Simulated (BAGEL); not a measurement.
# BSiH3BrO (SMILES [SiH3]O[B]Br): UHF/cc-pVDZ (density fitting with qzvpp-jkfit)

Aim: the vertical ionisation energy of BSiH3BrO at UHF/cc-pVDZ (density fitting with qzvpp-jkfit), from 2 runs. 

Program for the calculation: BAGEL 1.2.2.

### Step 1. Starting point

The species is BSiH3BrO (7 atoms), meant as a doublet with charge 0. As SMILES, `[SiH3]O[B]Br`. Geometry: relaxed at PBE0-D4/def2-TZVP. This is one conformer, not always the lowest.

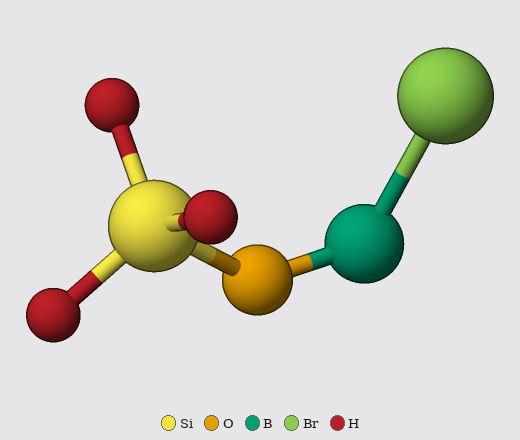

Viewed from a chosen angle; silicon yellow, oxygen amber, boron teal, bromine green, hydrogen red.

### Step 2. A single-point energy at UHF/cc-pVDZ (density fitting with qzvpp-jkfit)

calc.json reads:

```json
{ "bagel" : [

{
  "title" : "molecule",
  "basis" : "cc-pvdz.json",
  "df_basis" : "qzvpp-jkfit",
  "angstrom" : true,
  "geometry" : [
    { "atom" : "Si", "xyz" : [    0.147400,    0.893500,   -0.014600 ] },
    { "atom" : "O", "xyz" : [   -0.619900,   -0.365400,    0.784800 ] },
    { "atom" : "B", "xyz" : [   -0.696600,   -1.669600,    0.627000 ] },
    { "atom" : "Br", "xyz" : [    0.183400,   -2.661900,   -0.781100 ] },
    { "atom" : "H", "xyz" : [   -0.341600,    0.946500,   -1.410800 ] },
    { "atom" : "H", "xyz" : [   -0.221300,    2.120300,    0.722900 ] },
    { "atom" : "H", "xyz" : [    1.610000,    0.668700,    0.026100 ] }
  ]
},
{ "title" : "uhf", "charge" : 0, "nopen" : 1 },
{ "title" : "print", "file" : "orbitals.molden", "orbitals" : true }

]}
```

The basis set cc-pVDZ is read from a file made from the Basis Set Exchange's data (not shown).

On the command line:

```
$ BAGEL_NUM_THREADS=1 BAGEL calc.json > calc.out
```

Standard output:

```text
* using 1 threads per process

  ===============================================================
  ===============================================================

  *** Geometry ***

  { "atom" : "Si", "xyz" : [      0.278546,      1.688470,     -0.027590 ] },
  { "atom" : "O", "xyz" : [     -1.171441,     -0.690506,      1.483057 ] },
  { "atom" : "B", "xyz" : [     -1.316383,     -3.155087,      1.184858 ] },
  { "atom" : "Br", "xyz" : [      0.346576,     -5.030262,     -1.476065 ] },
  { "atom" : "H", "xyz" : [     -0.645530,      1.788626,     -2.666026 ] },
  { "atom" : "H", "xyz" : [     -0.418196,      4.006786,      1.366083 ] },
  { "atom" : "H", "xyz" : [      3.042459,      1.263660,      0.049322 ] },

  Number of auxiliary basis functions:      600

  Since a DF basis is specified, we compute 2- and 3-index integrals:
    o Being stored without compression. Storage requirement is 0.037 GB

  Number of basis functions:       88
  Number of electrons      :       65

    * METHOD: MOLECULE                             0.40

  *** Open-shell HF ***

  === Nuclear Repulsion ===
   271.7536500683

      * DIIS with orbital gradients will be used.

  === UHF iteration (cc-pvdz.json) ===
      0      -2962.46650631          0.02634312           0.25
      1      -2962.58355785          0.02233249           0.25
      2      -2962.63308699          0.01438670           0.25
      3      -2962.67686667          0.00136488           0.25
      4      -2962.67834405          0.00038256           0.25
      5      -2962.67854972          0.00015725           0.25
      6      -2962.67860584          0.00004892           0.25
      7      -2962.67861692          0.00001841           0.25
      8      -2962.67861930          0.00000792           0.25
      9      -2962.67861998          0.00000308           0.25
     10      -2962.67862008          0.00000121           0.25
     11      -2962.67862008          0.00000049           0.25
     12      -2962.67862008          0.00000018           0.25
     13      -2962.67862009          0.00000007           0.25
     14      -2962.67862009          0.00000004           0.25
     15      -2962.67862009          0.00000002           0.25
     16      -2962.67862009          0.00000001           0.25
     17      -2962.67862009          0.00000001           0.25
    * SCF iteration converged.

    * S^2 (UHF) is 0.7553

    * Permanent dipole moment:
           (   -0.147689,    -0.797322,     0.042077) a.u.

    * METHOD: UHF                                  4.77

    * METHOD: PRINT                                0.02

  ===============================================================
```

Wall time 5.4 s (1 thread of Arm Neoverse V1, shared host); peak memory 0.16 GiB.

### Step 3. The singlet cation, same level

input.json reads:

```json
{ "bagel" : [

{
  "title" : "molecule",
  "basis" : "cc-pvdz.json",
  "df_basis" : "qzvpp-jkfit",
  "angstrom" : "true",
  "geometry" : [
    { "atom" : "Si", "xyz" : [       0.147400,       0.893500,      -0.014600 ] },
    { "atom" : "O", "xyz" : [      -0.619900,      -0.365400,       0.784800 ] },
    { "atom" : "B", "xyz" : [      -0.696600,      -1.669600,       0.627000 ] },
    { "atom" : "Br", "xyz" : [       0.183400,      -2.661900,      -0.781100 ] },
    { "atom" : "H", "xyz" : [      -0.341600,       0.946500,      -1.410800 ] },
    { "atom" : "H", "xyz" : [      -0.221300,       2.120300,       0.722900 ] },
    { "atom" : "H", "xyz" : [       1.610000,       0.668700,       0.026100 ] }
  ]
},

{ "title" : "hf", "charge" : 1 },

{ "title" : "print", "file" : "orbitals.molden", "orbitals" : "true" }

]}
```

The basis set cc-pVDZ is read from a file made from the Basis Set Exchange's data (not shown).

On the command line:

```
$ BAGEL_NUM_THREADS=1 BAGEL input.json > input.out
```

Standard output:

```text
* using 1 threads per process

  ===============================================================
  ===============================================================

  *** Geometry ***

  { "atom" : "Si", "xyz" : [      0.278546,      1.688470,     -0.027590 ] },
  { "atom" : "O", "xyz" : [     -1.171441,     -0.690506,      1.483057 ] },
  { "atom" : "B", "xyz" : [     -1.316383,     -3.155087,      1.184858 ] },
  { "atom" : "Br", "xyz" : [      0.346576,     -5.030262,     -1.476065 ] },
  { "atom" : "H", "xyz" : [     -0.645530,      1.788626,     -2.666026 ] },
  { "atom" : "H", "xyz" : [     -0.418196,      4.006786,      1.366083 ] },
  { "atom" : "H", "xyz" : [      3.042459,      1.263660,      0.049322 ] },

  Number of auxiliary basis functions:      600

  Since a DF basis is specified, we compute 2- and 3-index integrals:
    o Being stored without compression. Storage requirement is 0.037 GB

  Number of basis functions:       88
  Number of electrons      :       65

    * METHOD: MOLECULE                             0.40

  *** RHF ***

  === Nuclear Repulsion ===
   271.7536500683

      * DIIS with orbital gradients will be used.

  === RHF iteration (cc-pvdz.json) ===
      0      -2962.18614398          0.01407116           0.13
      1      -2962.28497068          0.01213090           0.12
      2      -2962.37778971          0.00123394           0.12
      3      -2962.37959832          0.00024374           0.12
      4      -2962.37965781          0.00008842           0.12
      5      -2962.37966922          0.00002841           0.12
      6      -2962.37967116          0.00001233           0.12
      7      -2962.37967164          0.00000528           0.12
      8      -2962.37967173          0.00000243           0.12
      9      -2962.37967174          0.00000088           0.12
     10      -2962.37967174          0.00000027           0.12
     11      -2962.37967174          0.00000012           0.12
     12      -2962.37967174          0.00000005           0.12
     13      -2962.37967174          0.00000002           0.12
     14      -2962.37967174          0.00000001           0.12
    * SCF iteration converged.

    * Permanent dipole moment:
           (    0.647156,    -0.113819,    -0.911371) a.u.

    * METHOD: HF                                   2.10

    * METHOD: PRINT                                0.02

  ===============================================================
```

It took 2.6 s on 1 thread of Arm Neoverse V1, shared host; peak memory 0.16 GiB.

### Step 4. Outcome

Level: UHF/cc-pVDZ (density fitting with qzvpp-jkfit).

| quantity | value |
| --- | --- |
| doublet BSiH3BrO: total energy | -2962.67862 Eh |
| doublet BSiH3BrO: dipole moment | 2.06 D |
| doublet BSiH3BrO: ⟨S²⟩ | 0.755 |
| singlet cation: total energy | -2962.37967 Eh |
| singlet cation: HOMO energy | -17.71 eV |
| singlet cation: LUMO energy | -6.82 eV |
| singlet cation: HOMO–LUMO gap | 10.89 eV |
| vertical ionisation energy (to the singlet cation) | 8.135 eV |

In words: The vertical ionisation energy comes to 8.13 eV (785 kJ/mol). Only the singlet of the ionised species was computed; a triplet could lie lower.
